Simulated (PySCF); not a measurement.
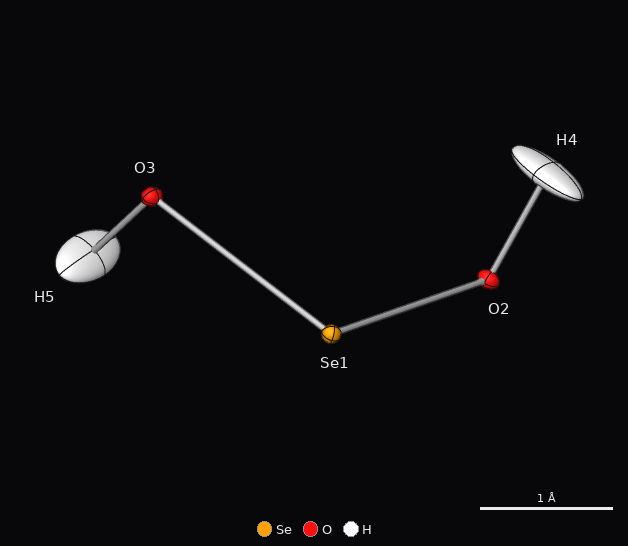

Displacement ellipsoids at the 50 % level, from the internal vibrations of the free molecule (harmonic, no overall translation or rotation; no half-axis is drawn under 0.075 Å). Vibrations computed with RKS-based PBE0, Se def2-TZVP, O def2-TZVP, H def2-TZVP; non-relativistic; density fitting (PySCF 2.14.0). Temperature: 400 K.

> Which atom has the largest mean-square displacement?

H4, H5, with U_eq = 0.0241 Å².

> Does H4 move more along its bond or across it?

Across it: the root-mean-square amplitude is 0.066 Å along the bond and up to 0.230 Å across, since bending and torsion are softer than stretching.

Give the displacement parameters, one line for each set of equivalent atoms.

```
  atom  U_eq (Å²)   rms amplitudes (Å)
   Se1    0.00013  0.003, 0.009, 0.017
O2, O3     0.0017  0.010, 0.038, 0.059
H4, H5     0.0241  0.065, 0.124, 0.230
```

The PySCF run behind this (5 atoms in its input) took 34 s of wall time on 4 threads (processor not recorded).
